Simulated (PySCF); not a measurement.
# CH₉Ge₂NSi: a tour of settings, part 2 of 2

PySCF 2.14.0. Atoms count from 0. Earlier steps stand in the parts before.

## Step 6: Indirect couplings: PBE0/def2-SVP

What the job is given:

```
{"job": {"kind": "j", "xc": "PBE0", "basis": "def2-SVP", "scf": {"guess": "vsap", "aux": "def2-qzvpp-jkfit"}}, "charge": 0, "multiplicity": 1}
N      3.755791    -0.267283     0.312009
C      2.660619    -0.797690     0.018315
Ge     1.056986     0.065496    -0.781039
Ge    -0.980081     0.068828     0.500890
Si    -3.056405     0.294974    -0.578012
H      3.816380     0.732760     0.110332
H      2.582536    -1.862589     0.234689
H      1.500830     1.459799    -1.196072
H      0.840692    -0.622930    -2.117722
H     -0.773946     1.100810     1.594118
H     -0.925071    -1.195817     1.338794
H     -4.136400    -0.127873     0.312236
H     -3.268178     1.689874    -0.964799
H     -3.074431    -0.538834    -1.780956
```

Level: PBE0/def2-SVP indirect spin-spin coupling, non-relativistic, gas phase.

The log of the run:

```text
final grid: 108552 points
cycle   1  E = -4539.6925866830  dE = -1.945e-01  |g| = 1.392e+00  |ddm| = 3.951e+00
cycle   2  E = -4539.5192699936  dE =  1.733e-01  |g| = 1.612e+00  |ddm| = 3.404e+00
cycle   3  E = -4540.2696264747  dE = -7.504e-01  |g| = 2.251e-01  |ddm| = 1.718e+00
cycle   4  E = -4540.2811020042  dE = -1.148e-02  |g| = 1.429e-01  |ddm| = 4.251e-01
cycle   5  E = -4540.2856949651  dE = -4.593e-03  |g| = 6.104e-02  |ddm| = 1.420e-01
cycle   6  E = -4540.2865567117  dE = -8.617e-04  |g| = 1.193e-02  |ddm| = 6.090e-02
cycle   7  E = -4540.2865883368  dE = -3.163e-05  |g| = 2.865e-03  |ddm| = 1.271e-02
cycle   8  E = -4540.2865900319  dE = -1.695e-06  |g| = 6.732e-04  |ddm| = 3.603e-03
cycle   9  E = -4540.2865901315  dE = -9.965e-08  |g| = 1.154e-04  |ddm| = 9.206e-04
cycle  10  E = -4540.2865901345  dE = -2.999e-09  |g| = 3.222e-05  |ddm| = 1.614e-04
cycle  11  E = -4540.2865901348  dE = -2.110e-10  |g| = 1.243e-05  |ddm| = 4.952e-05
converged SCF energy = -4540.2865901348

Indirect spin-spin couplings (Hz)
  i      j    bonds     total        FC       PSO       DSO        SD
  0 N    1 C    1    -37.861   -44.253     8.102    -0.071    -1.639
  0 N    4 Si   4      0.340     0.297     0.023    -0.022     0.042
  0 N    5 H    1    -63.993   -63.826    -0.042    -0.301     0.176
  0 N    6 H    2     -9.196   -10.707     1.515     0.164    -0.168
  0 N    7 H    3     -1.352    -1.442     0.058     0.003     0.029
  0 N    8 H    3     -1.726    -1.870    -0.043     0.201    -0.014
  1 C    4 Si   3     -3.963    -3.918    -0.011     0.066    -0.099
  1 C    5 H    2    -15.674   -12.740    -2.426    -0.508         -
  1 C    6 H    1    230.061   229.514    -0.694     1.241         -
  1 C    7 H    2      3.378     3.830    -0.089    -0.363         -
  1 C    8 H    2      0.795     1.143    -0.036    -0.312         -
  1 C    9 H    3     -0.345    -0.224     0.012    -0.133         -
  1 C   10 H    3      0.806     0.729    -0.068     0.145         -
  1 C   11 H    4      1.317     1.533     0.037    -0.253         -
  1 C   12 H    4     -0.253    -0.008     0.039    -0.284         -
  1 C   13 H    4     -0.492    -0.292     0.011    -0.211         -
  4 Si   5 H    5     -0.679    -0.809    -0.056     0.179     0.007
  4 Si   6 H    4     -0.515    -0.644    -0.057     0.190    -0.005
  4 Si   7 H    3      0.136    -0.015    -0.044     0.173     0.021
  4 Si   8 H    3     -0.136    -0.144    -0.024     0.006     0.025
  4 Si   9 H    2     -3.706    -3.940    -0.071     0.365    -0.059
  4 Si  10 H    2     -2.627    -2.845    -0.064     0.343    -0.061
  4 Si  11 H    1   -181.356  -181.319     0.467    -0.293    -0.210
  4 Si  12 H    1   -177.708  -177.640     0.436    -0.303    -0.201
  4 Si  13 H    1   -176.236  -176.161     0.430    -0.310    -0.196
  5 H    6 H    3     19.450    21.190     2.088    -3.827         -
  5 H    7 H    4      1.634     0.146    -0.941     2.429         -
  5 H    8 H    4     -2.757    -1.367     0.453    -1.843         -
  5 H   10 H    5     -0.603    -0.037     0.333    -0.900         -
  5 H   11 H    6     -0.317     0.290     0.209    -0.817         -
  5 H   12 H    6     -0.454    -0.037     0.093    -0.510         -
  5 H   13 H    6     -0.601    -0.034     0.191    -0.757         -
  6 H    7 H    3      3.699     6.009     1.061    -3.370         -
  6 H    8 H    3     -0.892    -0.697     0.295    -0.490         -
  6 H    9 H    4     -0.699    -0.047     0.292    -0.944         -
  6 H   10 H    4      0.745    -0.129    -0.292     1.167         -
  6 H   11 H    5     -0.294     0.253     0.167    -0.714         -
  6 H   12 H    5     -0.792    -0.038     0.268    -1.021         -
  6 H   13 H    5     -0.392    -0.028     0.101    -0.464         -
  7 H    8 H    2     -6.491    -4.281     0.570    -2.780         -
  7 H    9 H    3      0.514     0.688     0.057    -0.232         -
  7 H   10 H    3      5.834     8.961     0.612    -3.739         -
  7 H   11 H    4     -0.843     0.256     0.298    -1.397         -
  7 H   13 H    4     -0.559     0.061     0.146    -0.766         -
  8 H    9 H    3      6.200     9.440     0.634    -3.873         -
  8 H   10 H    3     -2.127    -0.734     0.314    -1.706         -
  8 H   11 H    4     -1.083    -0.339     0.235    -0.980         -
  8 H   13 H    4      0.891    -0.020    -0.259     1.169         -
  9 H   10 H    2    -11.411    -9.836     0.563    -2.139         -
  9 H   11 H    3     -1.237    -0.575     0.225    -0.887         -
  9 H   12 H    3      0.148     0.318     0.114    -0.284         -
  9 H   13 H    3      7.443     9.836     0.570    -2.963         -
 10 H   11 H    3      1.026     0.997     0.066    -0.036         -
 10 H   12 H    3      7.488     9.790     0.554    -2.856         -
 10 H   13 H    3     -1.613    -0.815     0.253    -1.052         -
 11 H   12 H    2     -2.971    -1.806     0.636    -1.802         -
 11 H   13 H    2     -3.290    -2.157     0.628    -1.761         -
 12 H   13 H    2     -4.104    -3.011     0.617    -1.711         -
```

It took 41 s on 1 thread of Arm Neoverse V2, shared host; peak memory 0.85 GiB.

The basis is not made for couplings: without tight functions at the nuclei these values are rough.

Couplings of 1 Hz or more over one to four bonds, nine at most for each number, with means over like pairs (isotopes 13C, 1H, 15N, 29Si):

| pair | bonds | J (Hz) | Fermi contact (Hz) | dihedral (°) |
| --- | --- | --- | --- | --- |
| C1–H6 | 1 | 230.1 | 229.5 | – |
| Si4–H11 | 1 | -178.4 | -178.4 | – |
| N0–H5 | 1 | -64.0 | -63.8 | – |
| N0–C1 | 1 | -37.9 | -44.3 | – |
| C1–H5 | 2 | -15.7 | -12.7 | – |
| H9–H10 | 2 | -11.4 | -9.8 | – |
| N0–H6 | 2 | -9.2 | -10.7 | – |
| H7–H8 | 2 | -6.5 | -4.3 | – |
| H11–H12 | 2 | -3.5 | -2.3 | – |
| Si4–H9 | 2 | -3.2 | -3.4 | – |
| C1–H7 | 2 | 2.1 | 2.5 | – |
| H5–H6 | 3 | 19.4 | 21.2 | -180 |
| H7–H10 | 3 | 6.0 | 9.2 | -154 |
| C1–Si4 | 3 | -4.0 | -3.9 | -157 |
| H9–H11 | 3 | 2.2 | 3.3 | – |
| N0–H7 | 3 | -1.5 | -1.7 | – |
| H6–H7 | 3 | 1.4 | 2.7 | – |

Means hide unlike values in this fixed geometry: H9–H11 from -1.6 to 7.5 Hz; H6–H7 from -0.9 to 3.7 Hz. They hold only if the pairs exchange fast.

The spin-dipole term was solved for some atoms only; pairs without it lack that part.

The response was solved for the nuclei of C, H, N, Si alone, so couplings that need other nuclei can be missing.

Quadrupole couplings from the field gradients of the same density:

| atom | isotope | eQq/h (MHz) | η |
| --- | --- | --- | --- |
| Ge3 | 73Ge | -12.8 | 0.95 |
| Ge2 | 73Ge | -11.7 | 0.53 |
| N0 | 14N | -4.535 | 0.49 |

Shifts (PBE0/pcSseg-1, unscaled) and these couplings together give the proton spectrum at 400 MHz below.

1H NMR δ 13.07 (br s, 1H), 9.14 (t, J = 1.4 Hz, 1H), 3.99 (td, J = 2.3, 1.4 Hz, 2H), 3.73 (t, J = 2.2 Hz, 3H), 3.39 (sext, J = 2.3 Hz, 2H). The letters are first-order; like nuclei with unlike couplings give more lines.

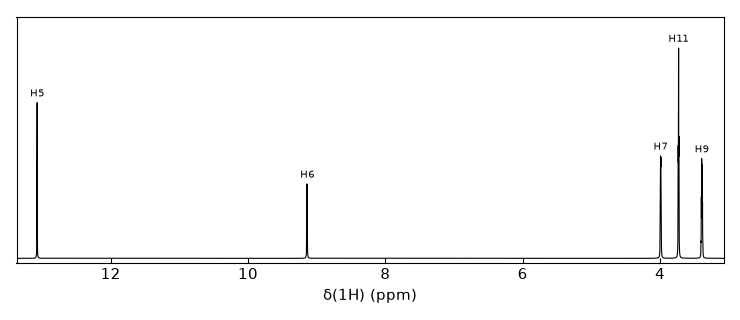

Simulated proton spectrum at 400 MHz, by exact diagonalisation of each spin system; lines 1.2 Hz wide, exchangeable protons uncoupled.

## Step 7: Comparing the runs: NMR shifts

Shifts (ppm) of some atoms, chosen among heavy atoms and hydrogens apart, means over like atoms, with basis size and wall time:

```csv
run,C1,H5,H7,H11,H9,N0,Si4,functions,time
PBE0/pcSseg-1,184.3,13.07,3.99,3.73,3.39,445.0,-107.2,185,36 s
KT2/def2-TZVP,170.9,11.81,4.30,4.04,3.72,391.7,-110.7,249,49 s
```

## Step 8: Run by run: electronic excitations

Excitations and ground-state properties, with basis size and wall time:

```
                      run  lowest singlet (eV)  brightest (eV)      f  gap (eV)  α (Å³)  μ (D)  functions  time
           PBE0/def2-SVPD                 4.29            6.39  0.319      5.92   17.98   2.30        212  47 s
PBE/pcseg-1 in chloroform                 4.20            5.67  0.315      3.79   21.70   2.39        145  20 s
```

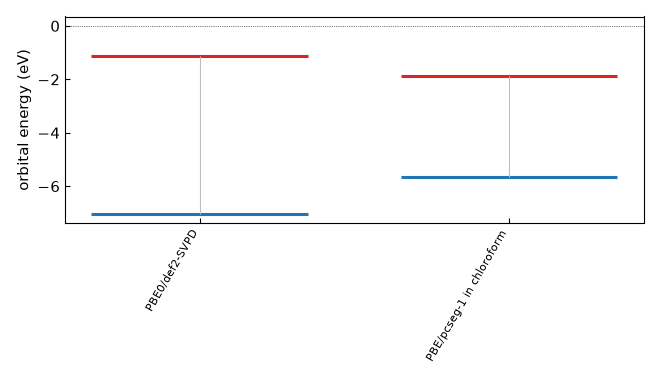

HOMO (blue) and LUMO (red) run by run.

## Step 9: What came out

The summary covers parts 1 to 2.

| quantity | value |
| --- | --- |
| 13C shifts against TMS (PBE0/pcSseg-1) | 184.3 ppm |
| 1H shifts against TMS (PBE0/pcSseg-1, means over atoms taken as alike) | 13.07, 9.14, 3.99, 3.73, 3.39 ppm |
| 15N shifts against NH3 (PBE0/pcSseg-1) | 445.0 ppm |
| 73Ge shifts against GeMe4 (PBE0/pcSseg-1) | -239, -401 ppm |
| 29Si shifts against TMS (PBE0/pcSseg-1) | -107.2 ppm |
| potential on the surface of density 0.002 e/bohr³, 1st and 99th percentile | -1.71 V and 1.27 V |
| lowest singlet (PBE0/def2-SVPD) | 4.29 eV (289 nm), f = 0.024 |
| brightest single state of those computed | state 6, 6.39 eV, f = 0.319 |
| lowest triplet | 3.47 eV |
| largest coupling of the table (PBE0/def2-SVP) | 1J(C,H) C1–H6, 230.1 Hz |
| range of the shift of N0 | 391.7 to 445.0 ppm |
| range of the lowest singlet | 4.20 to 4.29 eV |

**Reading.** Single values in the summary come from the first sound run of each kind (PBE0/pcSseg-1; PBE0/def2-SVPD; PBE0/def2-SVP), which need not be the best level. At PBE0/pcSseg-1: Shielding is most anisotropic at N0 (span 844 ppm, paramagnetic term -498 ppm). By nearest atom (PBE0/pcSseg-1), the HOMO sits on N0 48 %; C1 12 % and the LUMO on C1 23 %; N0 21 %. The first singlet state (HOMO→LUMO 0.84) lies at 4.29 eV and is weak; of the 6 states computed, the strongest absorption comes from state 6 at 6.39 eV (the last computed, so partners may be missing). The lowest triplet lies 0.82 eV below the lowest singlet (triplets in Tamm-Dancoff, singlets in full TDDFT). In the run at PBE0/def2-SVP, the largest coupling of the table is C1–H6, 230.1 Hz, of which the Fermi-contact term gives 229.5 Hz. Couplings across rotatable bonds belong to this one conformer; where others are populated, the observed values are averages, and the simulated multiplets take (2 J gauche + J anti)/3 across rotating chain bonds. Among the atoms with a shift in every run: In ppm, N0 moves most: its shift spreads over 53.3 ppm, from 391.7 (KT2/def2-TZVP) to 445.0 (PBE0/pcSseg-1). The lowest singlet runs from 4.20 eV (PBE/pcseg-1 in chloroform) to 4.29 eV (PBE0/def2-SVPD), while the orbital gap spans 3.79 to 5.92 eV. Some runs use the Tamm-Dancoff approximation and others full TDDFT, which shifts states apart from functional and basis. The lowest state need not be the same one in every run. Spin-orbit coupling is left out, which matters for shieldings and couplings at and beside the heavy atoms. Couplings from bases without tight functions are rough.
